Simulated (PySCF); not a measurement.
**C5H6F2: core binding energies at several levels of theory**

How much do the core binding energies of C5H6F2 (`C=C[C@H](F)C(=C)F`) depend on the level of theory, and what does each level cost?

Computed with PySCF 2.14.0, with density-fitted response routines of our own, on a single molecule in the gas phase. Atoms are numbered from 0 throughout.

**1. The molecule as given**

13 atoms, charge 0, multiplicity 1; geometry from: GFN2-xTB. The atoms were then displaced at random by about 0.01 Å, so the start is not that level's minimum.

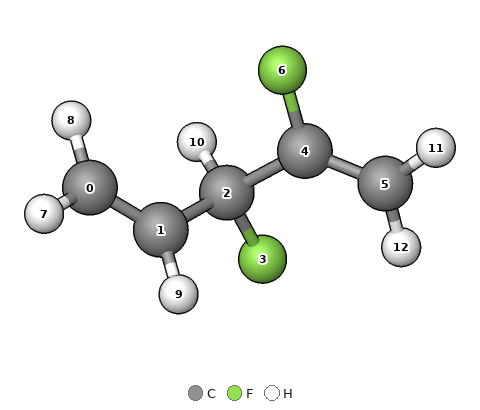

As it starts; carbon grey, fluorine green, hydrogen white, atoms numbered.

**2. Relaxing the molecule at PBE0-D3(BJ)/def2-SVP**

The job: settings as JSON, then the geometry in Å.

```
{"job": {"xc": "PBE0", "basis": "def2-SVP", "d3": "d3bj", "grid": 1, "shake": 0.01, "kind": "geom"}, "charge": 0, "multiplicity": 1}
C     -2.156410     0.054550     0.328570
C     -1.169780    -0.499420    -0.296100
C     -0.078520     0.266770    -0.976990
F      0.362390    -0.377740    -2.123720
C      1.123080     0.370620    -0.049930
C      2.243000    -0.307760    -0.087670
F      0.918930     1.291490     0.931150
H     -2.916500    -0.493130     0.821500
H     -2.287230     1.156970     0.383690
H     -1.047200    -1.570710    -0.319570
H     -0.396650     1.272060    -1.252720
H      3.033440    -0.156320     0.643420
H      2.377270    -1.024260    -0.873200
```

Run with:

```sh
$ OMP_NUM_THREADS=1 python probes_run.py task.json out
```

The driver reads the jobs from task.json and runs them one after another.

The log of the run:

```text
step   0  E = -393.05141271  max force = 0.048939
step   1  E = -393.05653772  max force = 0.008659
step   2  E = -393.05714796  max force = 0.002314
step   3  E = -393.05722226  max force = 0.001361
step   4  E = -393.05728710  max force = 0.000923
step   5  E = -393.05733230  max force = 0.001078
step   6  E = -393.05741222  max force = 0.001567
step   7  E = -393.05750627  max force = 0.001539
step   8  E = -393.05751858  max force = 0.000538
step   9  E = -393.05752591  max force = 0.000244
optimisation converged
```

It took 68 s on 1 thread of Arm Neoverse V1, shared host; peak memory 0.5 GiB.

Relaxation path:

```
step  energy from step 0 (eV)  largest force component (eV/Å)
   0                   0.0000                          2.5165
   1                  -0.1395                          0.4453
   2                  -0.1561                          0.1190
   3                  -0.1581                          0.0700
   4                  -0.1599                          0.0475
   5                  -0.1611                          0.0554
   6                  -0.1633                          0.0806
   7                  -0.1658                          0.0791
   8                  -0.1661                          0.0277
   9                  -0.1663                          0.0125
```

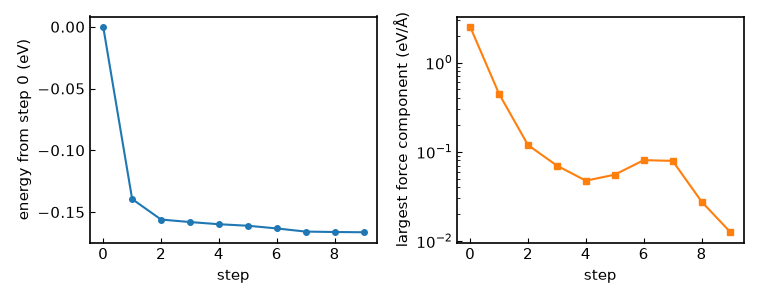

Energy and largest force along the relaxation.

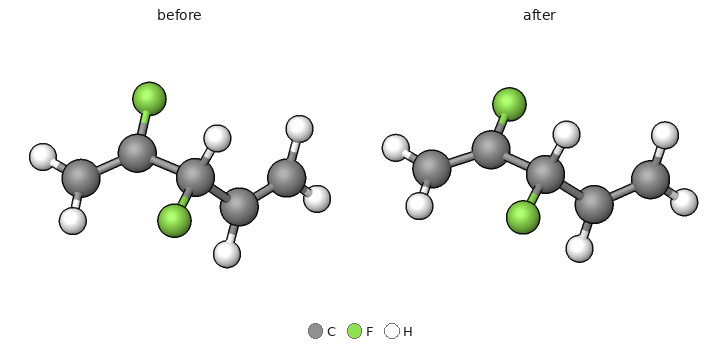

Before and after, at one scale.

Distances of close pairs at the start and the end, largest changes first:

```
  bond  before (Å)  after (Å)  change (Å)
 C0–C1       1.292      1.331      +0.038
 C0–H7       1.059      1.093      +0.034
 C4–F6       1.361      1.334      -0.027
 C1–H9       1.079      1.096      +0.017
C5–H12       1.072      1.089      +0.017
 C0–H8       1.112      1.095      -0.017
 C2–C4       1.521      1.505      -0.016
 C4–C5       1.310      1.326      +0.016
```

The next job starts from the end point, and lists it.

```
                         at the end point                value
  point group (found at 0.08 Å tolerance)                   C1
rotational constants (GHz, main isotopes)  3.609, 2.248, 1.518
                        dipole moment (D)                 0.77
```

**3. Core-electron binding energies: SCAN, X2C**

The job: settings as JSON, then the geometry in Å.

```
{"job": {"kind": "xps"}, "charge": 0, "multiplicity": 1}
C     -2.319391     0.078338     0.000737
C     -1.165437    -0.507750    -0.309672
C      0.016595     0.222398    -0.867767
F      0.484825    -0.429204    -1.982956
C      1.131184     0.319648     0.138525
C      2.340804    -0.212748     0.029433
F      0.759488     1.030204     1.204922
H     -3.148307    -0.482970     0.438607
H     -2.476149     1.148927    -0.164757
H     -1.005932    -1.578036    -0.135513
H     -0.279443     1.248538    -1.154996
H      3.081182    -0.080452     0.819486
H      2.591759    -0.779260    -0.866033
```

With the program's defaults for keys left out, this is: delta-SCF UKS SCAN, pcX-2 on the ionised atom, pcseg-1 elsewhere, spin-free X2C.

The log of the run:

```text
ground state, core basis on atom 0 (C), 159 functions
  cycle   1  E = -393.72340442  |g| = 6.53e-01
  cycle   2  E = -393.58772877  |g| = 1.04e+00
  cycle   3  E = -393.79895349  |g| = 1.97e-01
  cycle   4  E = -393.80865586  |g| = 5.59e-02
  cycle   5  E = -393.80922145  |g| = 2.99e-02
  cycle   6  E = -393.80942558  |g| = 4.40e-03
  cycle   7  E = -393.80942776  |g| = 2.43e-03
  cycle   8  E = -393.80942824  |g| = 9.88e-04
  cycle   9  E = -393.80942826  |g| = 3.45e-04
  E(ground) = -393.81261382 Eh
hole in C 1s of atom 0
  cycle   1  E = -382.54573096  |g| = 1.50e+00
  cycle   2  E = -380.74741107  |g| = 2.09e+00
  cycle   3  E = -382.80512705  |g| = 7.38e-01
  cycle   4  E = -383.05433570  |g| = 3.71e-01
  cycle   5  E = -383.09706895  |g| = 2.24e-01
  cycle   6  E = -383.11848237  |g| = 8.88e-02
  cycle   7  E = -383.12213393  |g| = 2.62e-02
  cycle   8  E = -383.12247662  |g| = 7.54e-03
  cycle   9  E = -383.12251939  |g| = 4.83e-03
  cycle  10  E = -383.12253866  |g| = 2.89e-03
  cycle  11  E = -383.12254611  |g| = 1.41e-03
  cycle  12  E = -383.12254916  |g| = 8.31e-04
  cycle  13  E = -383.12254991  |g| = 4.47e-04
  E(ion) = -383.12555543 Eh   <S^2> = 0.7926   hole on atom = 1.000   binding energy = 290.810 eV
ground state, core basis on atom 1 (C), 159 functions
  cycle   1  E = -393.81081569  |g| = 6.24e-02
  cycle   2  E = -393.81008107  |g| = 6.04e-02
  cycle   3  E = -393.81062275  |g| = 3.95e-02
  cycle   4  E = -393.81103263  |g| = 7.18e-03
  cycle   5  E = -393.81104420  |g| = 1.74e-03
  cycle   6  E = -393.81104509  |g| = 4.73e-04
  E(ground) = -393.81429367 Eh
hole in C 1s of atom 1
  cycle   1  E = -382.54142436  |g| = 1.51e+00
  cycle   2  E = -380.43019285  |g| = 2.23e+00
  cycle   3  E = -382.77326468  |g| = 7.57e-01
  cycle   4  E = -383.05189655  |g| = 3.75e-01
  cycle   5  E = -383.09901849  |g| = 1.85e-01
  cycle   6  E = -383.11519611  |g| = 5.48e-02
  cycle   7  E = -383.11625955  |g| = 2.34e-02
  cycle   8  E = -383.11649509  |g| = 1.07e-02
  cycle   9  E = -383.11658195  |g| = 6.20e-03
  cycle  10  E = -383.11661905  |g| = 3.84e-03
  cycle  11  E = -383.11664202  |g| = 2.06e-03
  cycle  12  E = -383.11665246  |g| = 1.25e-03
  cycle  13  E = -383.11665648  |g| = 7.04e-04
  cycle  14  E = -383.11665668  |g| = 5.61e-04
  cycle  15  E = -383.11665780  |g| = 4.27e-04
  E(ion) = -383.11951293 Eh   <S^2> = 0.8055   hole on atom = 1.000   binding energy = 291.020 eV
ground state, core basis on atom 2 (C), 159 functions
  cycle   1  E = -393.81353258  |g| = 6.03e-02
  cycle   2  E = -393.81317900  |g| = 4.39e-02
  cycle   3  E = -393.81316426  |g| = 4.37e-02
  cycle   4  E = -393.81365820  |g| = 7.34e-03
  cycle   5  E = -393.81367041  |g| = 1.18e-03
  cycle   6  E = -393.81367003  |g| = 5.25e-04
  cycle   7  E = -393.81367065  |g| = 1.01e-04
  E(ground) = -393.81598863 Eh
hole in C 1s of atom 2
  cycle   1  E = -382.46317609  |g| = 1.51e+00
  cycle   2  E = -379.53935699  |g| = 2.74e+00
  cycle   3  E = -382.67491448  |g| = 9.20e-01
  cycle   4  E = -382.94026632  |g| = 4.79e-01
  cycle   5  E = -383.01146638  |g| = 1.53e-01
  cycle   6  E = -383.01837928  |g| = 7.55e-02
  cycle   7  E = -383.02114034  |g| = 2.72e-02
  cycle   8  E = -383.02150708  |g| = 8.24e-03
  cycle   9  E = -383.02154189  |g| = 5.27e-03
  cycle  10  E = -383.02156153  |g| = 2.51e-03
  cycle  11  E = -383.02157446  |g| = 2.03e-03
  cycle  12  E = -383.02158725  |g| = 1.61e-03
  cycle  13  E = -383.02159839  |g| = 1.40e-03
  cycle  14  E = -383.02161255  |g| = 1.12e-03
  cycle  15  E = -383.02162549  |g| = 8.21e-04
  cycle  16  E = -383.02162633  |g| = 5.07e-04
  cycle  17  E = -383.02162665  |g| = 3.16e-04
  E(ion) = -383.02444647 Eh   <S^2> = 0.7790   hole on atom = 1.000   binding energy = 293.653 eV
ground state, core basis on atom 3 (F), 159 functions
  cycle   1  E = -393.85319561  |g| = 1.18e-01
  cycle   2  E = -393.85281452  |g| = 6.39e-02
  cycle   3  E = -393.85277592  |g| = 6.62e-02
  cycle   4  E = -393.85338493  |g| = 7.92e-03
  cycle   5  E = -393.85339993  |g| = 1.60e-03
  cycle   6  E = -393.85340137  |g| = 3.10e-04
  E(ground) = -393.85818928 Eh
hole in F 1s of atom 3
  cycle   1  E = -367.49628127  |g| = 2.58e+00
  cycle   2  E = -366.84228873  |g| = 2.39e+00
  cycle   3  E = -368.08393447  |g| = 7.77e-01
  cycle   4  E = -368.26736543  |g| = 4.84e-01
  cycle   5  E = -368.37487342  |g| = 1.79e-01
  cycle   6  E = -368.39037143  |g| = 6.01e-02
  cycle   7  E = -368.39196600  |g| = 2.30e-02
  cycle   8  E = -368.39217534  |g| = 6.95e-03
  cycle   9  E = -368.39219712  |g| = 2.17e-03
  cycle  10  E = -368.39219910  |g| = 1.06e-03
  cycle  11  E = -368.39219948  |g| = 3.35e-04
  E(ion) = -368.40300727 Eh   <S^2> = 0.7574   hole on atom = 1.000   binding energy = 692.671 eV
ground state, core basis on atom 4 (C), 159 functions
  cycle   1  E = -393.81424352  |g| = 8.43e-02
  cycle   2  E = -393.81306253  |g| = 1.06e-01
  cycle   3  E = -393.81477801  |g| = 2.20e-02
  cycle   4  E = -393.81484409  |g| = 7.77e-03
  cycle   5  E = -393.81485783  |g| = 1.51e-03
  cycle   6  E = -393.81485969  |g| = 4.09e-04
  E(ground) = -393.81833571 Eh
hole in C 1s of atom 4
  cycle   1  E = -382.47376758  |g| = 1.51e+00
  cycle   2  E = -379.09442447  |g| = 2.80e+00
  cycle   3  E = -382.58560673  |g| = 1.04e+00
  cycle   4  E = -382.93995388  |g| = 5.18e-01
  cycle   5  E = -383.02797317  |g| = 1.79e-01
  cycle   6  E = -383.03948182  |g| = 8.42e-02
  cycle   7  E = -383.04316729  |g| = 2.58e-02
  cycle   8  E = -383.04356144  |g| = 1.13e-02
  cycle   9  E = -383.04368835  |g| = 8.21e-03
  cycle  10  E = -383.04378305  |g| = 6.14e-03
  cycle  11  E = -383.04386703  |g| = 3.26e-03
  cycle  12  E = -383.04388967  |g| = 1.96e-03
  cycle  13  E = -383.04389496  |g| = 9.49e-04
  cycle  14  E = -383.04389546  |g| = 6.41e-04
  cycle  15  E = -383.04389527  |g| = 1.67e-04
  E(ion) = -383.04691813 Eh   <S^2> = 0.8383   hole on atom = 1.000   binding energy = 293.105 eV
ground state, core basis on atom 5 (C), 159 functions
  cycle   1  E = -393.81010423  |g| = 6.02e-02
  cycle   2  E = -393.80956041  |g| = 5.23e-02
  cycle   3  E = -393.80977940  |g| = 4.36e-02
  cycle   4  E = -393.81026109  |g| = 5.76e-03
  cycle   5  E = -393.81026783  |g| = 1.60e-03
  cycle   6  E = -393.81026845  |g| = 3.73e-04
  E(ground) = -393.81361902 Eh
hole in C 1s of atom 5
  cycle   1  E = -382.56342517  |g| = 1.51e+00
  cycle   2  E = -380.81884439  |g| = 2.07e+00
  cycle   3  E = -382.83660348  |g| = 7.30e-01
  cycle   4  E = -383.08620061  |g| = 3.30e-01
  cycle   5  E = -383.12037417  |g| = 1.88e-01
  cycle   6  E = -383.13394147  |g| = 7.87e-02
  cycle   7  E = -383.13682284  |g| = 2.05e-02
  cycle   8  E = -383.13703335  |g| = 8.41e-03
  cycle   9  E = -383.13707548  |g| = 4.98e-03
  cycle  10  E = -383.13709002  |g| = 2.07e-03
  cycle  11  E = -383.13709526  |g| = 9.40e-04
  cycle  12  E = -383.13709594  |g| = 8.56e-04
  cycle  13  E = -383.13709632  |g| = 2.56e-04
  E(ion) = -383.14009820 Eh   <S^2> = 0.7815   hole on atom = 1.000   binding energy = 290.441 eV
ground state, core basis on atom 6 (F), 159 functions
  cycle   1  E = -393.85370768  |g| = 1.16e-01
  cycle   2  E = -393.85350012  |g| = 5.00e-02
  cycle   3  E = -393.85327355  |g| = 6.28e-02
  cycle   4  E = -393.85383336  |g| = 8.31e-03
  cycle   5  E = -393.85385194  |g| = 2.07e-03
  cycle   6  E = -393.85385252  |g| = 4.02e-04
  E(ground) = -393.85888147 Eh
hole in F 1s of atom 6
  cycle   1  E = -367.47490338  |g| = 2.58e+00
  cycle   2  E = -366.66788505  |g| = 2.45e+00
  cycle   3  E = -367.94379117  |g| = 8.96e-01
  cycle   4  E = -368.21622602  |g| = 5.60e-01
  cycle   5  E = -368.35508797  |g| = 1.67e-01
  cycle   6  E = -368.36877852  |g| = 6.30e-02
  cycle   7  E = -368.37045695  |g| = 2.54e-02
  cycle   8  E = -368.37078776  |g| = 8.01e-03
  cycle   9  E = -368.37082287  |g| = 2.45e-03
  cycle  10  E = -368.37082492  |g| = 1.14e-03
  cycle  11  E = -368.37082667  |g| = 6.85e-04
  cycle  12  E = -368.37082703  |g| = 5.13e-04
  cycle  13  E = -368.37082868  |g| = 3.90e-04
  E(ion) = -368.38152483 Eh   <S^2> = 0.7575   hole on atom = 1.000   binding energy = 693.274 eV
```

It took 65 s on 1 thread of Arm Neoverse V1, shared host; peak memory 0.61 GiB.

Binding energies by hole, beside the orbital energy of the ground state; the difference holds orbital relaxation and, for a density functional, its self-interaction error:

```
     hole  stands for                                  environment  ΔSCF (eV)  −ε (eV)   ⟨S²⟩
C1s on C0          C0                         terminal =CH2 carbon     290.81    274.1  0.793
C1s on C1          C1                                    alkene CH     291.02    274.3  0.806
C1s on C2          C2                   allylic sp3 CH bonded to F     293.65    276.5  0.779
F1s on F3          F3                    fluorine on an sp3 carbon     692.67    666.8  0.757
C1s on C4          C4  fully substituted alkene carbon bonded to F     293.11    276.2  0.838
C1s on C5          C5                         terminal =CH2 carbon     290.44    273.7  0.782
F1s on F6          F6                             vinylic fluorine     693.27    667.4  0.757
```

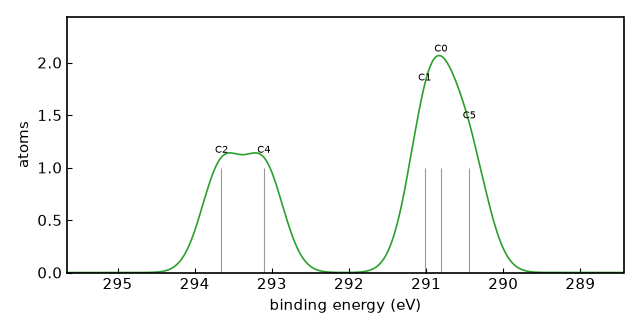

The C1s photoelectron lines, weighted by the number of atoms. Lines are broadened to a width of 0.60 eV (Gaussian).

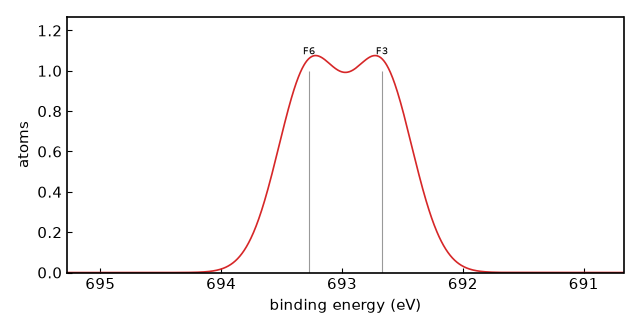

The F1s photoelectron lines, weighted by the number of atoms. Lines are broadened to a width of 0.60 eV (Gaussian).

**4. Core holes by ΔSCF: B3LYP, X2C**

Settings changed since step 3:

```diff
@@ -1,2 +1,2 @@
-{"job": {"kind": "xps"}, "charge": 0, "multiplicity": 1}
+{"job": {"kind": "xps", "xc": "B3LYP"}, "charge": 0, "multiplicity": 1}
 C     -2.319391     0.078338     0.000737
```

Level: delta-SCF UKS B3LYP, pcX-2 on the ionised atom, pcseg-1 elsewhere, spin-free X2C.

The log of the run:

```text
ground state, core basis on atom 0 (C), 159 functions
  cycle   1  E = -393.87873269  |g| = 6.49e-01
  cycle   2  E = -393.76484174  |g| = 1.01e+00
  cycle   3  E = -393.95700850  |g| = 1.28e-01
  cycle   4  E = -393.96080243  |g| = 4.92e-02
  cycle   5  E = -393.96131351  |g| = 1.71e-02
  cycle   6  E = -393.96137686  |g| = 3.51e-03
  cycle   7  E = -393.96137948  |g| = 1.07e-03
  cycle   8  E = -393.96137853  |g| = 2.57e-04
  E(ground) = -393.96138731 Eh
hole in C 1s of atom 0
  cycle   1  E = -382.70186604  |g| = 1.51e+00
  cycle   2  E = -381.01830135  |g| = 2.06e+00
  cycle   3  E = -383.00354688  |g| = 6.81e-01
  cycle   4  E = -383.22486888  |g| = 3.02e-01
  cycle   5  E = -383.25582283  |g| = 1.65e-01
  cycle   6  E = -383.26739830  |g| = 5.73e-02
  cycle   7  E = -383.26886457  |g| = 1.49e-02
  cycle   8  E = -383.26897349  |g| = 4.72e-03
  cycle   9  E = -383.26899285  |g| = 1.68e-03
  cycle  10  E = -383.26899906  |g| = 1.08e-03
  cycle  11  E = -383.26900121  |g| = 6.23e-04
  cycle  12  E = -383.26900200  |g| = 2.82e-04
  E(ion) = -383.26895497 Eh   <S^2> = 0.7710   hole on atom = 1.000   binding energy = 290.956 eV
ground state, core basis on atom 1 (C), 159 functions
  cycle   1  E = -393.96277310  |g| = 4.37e-02
  cycle   2  E = -393.96262323  |g| = 3.04e-02
  cycle   3  E = -393.96269154  |g| = 2.51e-02
  cycle   4  E = -393.96284542  |g| = 3.26e-03
  cycle   5  E = -393.96284659  |g| = 4.37e-04
  E(ground) = -393.96263664 Eh
hole in C 1s of atom 1
  cycle   1  E = -382.69853585  |g| = 1.52e+00
  cycle   2  E = -381.01402848  |g| = 2.17e+00
  cycle   3  E = -383.04717001  |g| = 6.09e-01
  cycle   4  E = -383.21754545  |g| = 3.18e-01
  cycle   5  E = -383.25683232  |g| = 1.21e-01
  cycle   6  E = -383.26328415  |g| = 3.40e-02
  cycle   7  E = -383.26373189  |g| = 1.16e-02
  cycle   8  E = -383.26380365  |g| = 4.70e-03
  cycle   9  E = -383.26383221  |g| = 2.53e-03
  cycle  10  E = -383.26384481  |g| = 1.75e-03
  cycle  11  E = -383.26385155  |g| = 7.55e-04
  cycle  12  E = -383.26385199  |g| = 2.88e-04
  E(ion) = -383.26363091 Eh   <S^2> = 0.7742   hole on atom = 1.000   binding energy = 291.135 eV
ground state, core basis on atom 2 (C), 159 functions
  cycle   1  E = -393.96413179  |g| = 4.62e-02
  cycle   2  E = -393.96404705  |g| = 3.21e-02
  cycle   3  E = -393.96416672  |g| = 1.97e-02
  cycle   4  E = -393.96423411  |g| = 5.12e-03
  cycle   5  E = -393.96423983  |g| = 7.84e-04
  cycle   6  E = -393.96424114  |g| = 1.67e-04
  E(ground) = -393.96424539 Eh
hole in C 1s of atom 2
  cycle   1  E = -382.61871741  |g| = 1.52e+00
  cycle   2  E = -381.10715044  |g| = 2.31e+00
  cycle   3  E = -383.06009603  |g| = 4.94e-01
  cycle   4  E = -383.12767534  |g| = 3.21e-01
  cycle   5  E = -383.16774865  |g| = 7.75e-02
  cycle   6  E = -383.17000196  |g| = 2.78e-02
  cycle   7  E = -383.17037273  |g| = 8.99e-03
  cycle   8  E = -383.17040832  |g| = 2.84e-03
  cycle   9  E = -383.17041486  |g| = 1.14e-03
  cycle  10  E = -383.17041549  |g| = 1.01e-03
  cycle  11  E = -383.17041556  |g| = 2.01e-04
  E(ion) = -383.17042024 Eh   <S^2> = 0.7609   hole on atom = 1.000   binding energy = 293.715 eV
ground state, core basis on atom 3 (F), 159 functions
  cycle   1  E = -394.01036354  |g| = 8.54e-02
  cycle   2  E = -394.01001909  |g| = 6.26e-02
  cycle   3  E = -394.01035322  |g| = 3.94e-02
  cycle   4  E = -394.01057449  |g| = 5.32e-03
  cycle   5  E = -394.01058223  |g| = 6.75e-04
  cycle   6  E = -394.01058233  |g| = 1.71e-04
  E(ground) = -394.01037226 Eh
hole in F 1s of atom 3
  cycle   1  E = -367.66518112  |g| = 2.60e+00
  cycle   2  E = -367.36418491  |g| = 2.27e+00
  cycle   3  E = -368.42669042  |g| = 5.55e-01
  cycle   4  E = -368.49103977  |g| = 3.88e-01
  cycle   5  E = -368.56378369  |g| = 8.85e-02
  cycle   6  E = -368.56706342  |g| = 3.38e-02
  cycle   7  E = -368.56759698  |g| = 8.31e-03
  cycle   8  E = -368.56762624  |g| = 2.21e-03
  cycle   9  E = -368.56762851  |g| = 4.73e-04
  E(ion) = -368.56735692 Eh   <S^2> = 0.7550   hole on atom = 1.000   binding energy = 692.340 eV
ground state, core basis on atom 4 (C), 159 functions
  cycle   1  E = -393.96575653  |g| = 6.28e-02
  cycle   2  E = -393.96508952  |g| = 7.79e-02
  cycle   3  E = -393.96611803  |g| = 1.54e-02
  cycle   4  E = -393.96614906  |g| = 8.70e-03
  cycle   5  E = -393.96616916  |g| = 8.87e-04
  cycle   6  E = -393.96616909  |g| = 1.89e-04
  E(ground) = -393.96624230 Eh
hole in C 1s of atom 4
  cycle   1  E = -382.63031094  |g| = 1.52e+00
  cycle   2  E = -379.97080916  |g| = 2.69e+00
  cycle   3  E = -382.96747939  |g| = 7.22e-01
  cycle   4  E = -383.13416414  |g| = 4.03e-01
  cycle   5  E = -383.18562147  |g| = 1.13e-01
  cycle   6  E = -383.19025962  |g| = 3.99e-02
  cycle   7  E = -383.19107963  |g| = 9.14e-03
  cycle   8  E = -383.19113687  |g| = 4.80e-03
  cycle   9  E = -383.19116161  |g| = 2.64e-03
  cycle  10  E = -383.19117588  |g| = 1.99e-03
  cycle  11  E = -383.19118427  |g| = 7.00e-04
  cycle  12  E = -383.19118481  |g| = 4.30e-04
  E(ion) = -383.19132873 Eh   <S^2> = 0.7793   hole on atom = 1.000   binding energy = 293.200 eV
ground state, core basis on atom 5 (C), 159 functions
  cycle   1  E = -393.96194295  |g| = 4.61e-02
  cycle   2  E = -393.96173850  |g| = 3.68e-02
  cycle   3  E = -393.96192360  |g| = 2.28e-02
  cycle   4  E = -393.96204746  |g| = 4.63e-03
  cycle   5  E = -393.96205343  |g| = 4.23e-04
  E(ground) = -393.96198514 Eh
hole in C 1s of atom 5
  cycle   1  E = -382.71733516  |g| = 1.51e+00
  cycle   2  E = -381.91748239  |g| = 1.86e+00
  cycle   3  E = -383.20231705  |g| = 4.02e-01
  cycle   4  E = -383.25563443  |g| = 2.53e-01
  cycle   5  E = -383.28032701  |g| = 7.50e-02
  cycle   6  E = -383.28225394  |g| = 2.30e-02
  cycle   7  E = -383.28251003  |g| = 6.69e-03
  cycle   8  E = -383.28253507  |g| = 3.32e-03
  cycle   9  E = -383.28254593  |g| = 1.55e-03
  cycle  10  E = -383.28254798  |g| = 8.95e-04
  cycle  11  E = -383.28254946  |g| = 1.79e-04
  E(ion) = -383.28260258 Eh   <S^2> = 0.7660   hole on atom = 1.000   binding energy = 290.601 eV
ground state, core basis on atom 6 (F), 159 functions
  cycle   1  E = -394.01062081  |g| = 8.20e-02
  cycle   2  E = -394.01037489  |g| = 4.85e-02
  cycle   3  E = -394.01042106  |g| = 4.37e-02
  cycle   4  E = -394.01076003  |g| = 4.99e-03
  cycle   5  E = -394.01076488  |g| = 1.01e-03
  cycle   6  E = -394.01076588  |g| = 2.09e-04
  E(ground) = -394.01079998 Eh
hole in F 1s of atom 6
  cycle   1  E = -367.64355420  |g| = 2.60e+00
  cycle   2  E = -367.48539374  |g| = 2.20e+00
  cycle   3  E = -368.41848856  |g| = 5.34e-01
  cycle   4  E = -368.44460656  |g| = 4.58e-01
  cycle   5  E = -368.54449923  |g| = 3.97e-02
  cycle   6  E = -368.54481989  |g| = 2.83e-02
  cycle   7  E = -368.54520580  |g| = 7.36e-03
  cycle   8  E = -368.54523308  |g| = 1.28e-03
  cycle   9  E = -368.54523322  |g| = 6.15e-04
  cycle  10  E = -368.54523424  |g| = 1.97e-04
  E(ion) = -368.54527528 Eh   <S^2> = 0.7547   hole on atom = 1.000   binding energy = 692.952 eV
```

Wall time 74 s (1 thread of Arm Neoverse V1, shared host); peak memory 0.66 GiB.

Binding energies by hole, beside the orbital energy of the ground state; the difference holds orbital relaxation and, for a density functional, its self-interaction error:

```
     hole  stands for                                  environment  ΔSCF (eV)  −ε (eV)   ⟨S²⟩
C1s on C0          C0                         terminal =CH2 carbon     290.96    277.5  0.771
C1s on C1          C1                                    alkene CH     291.13    277.6  0.774
C1s on C2          C2                   allylic sp3 CH bonded to F     293.71    279.8  0.761
F1s on F3          F3                    fluorine on an sp3 carbon     692.34    672.2  0.755
C1s on C4          C4  fully substituted alkene carbon bonded to F     293.20    279.6  0.779
C1s on C5          C5                         terminal =CH2 carbon     290.60    277.1  0.766
F1s on F6          F6                             vinylic fluorine     692.95    672.8  0.755
```

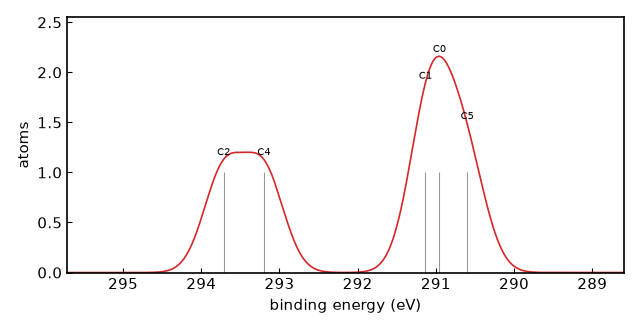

The C1s photoelectron lines, weighted by the number of atoms. Lines are broadened to a width of 0.60 eV (Gaussian).

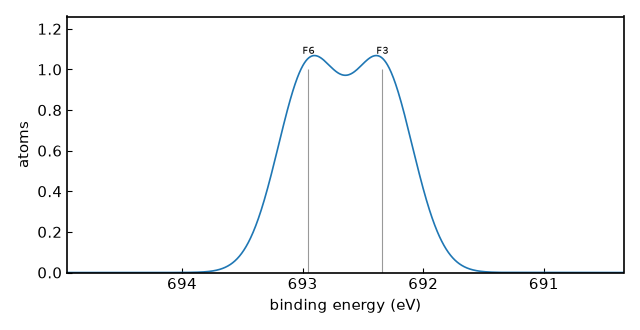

The F1s photoelectron lines, weighted by the number of atoms. Lines are broadened to a width of 0.60 eV (Gaussian).

(Continued in part 2 of 4.)
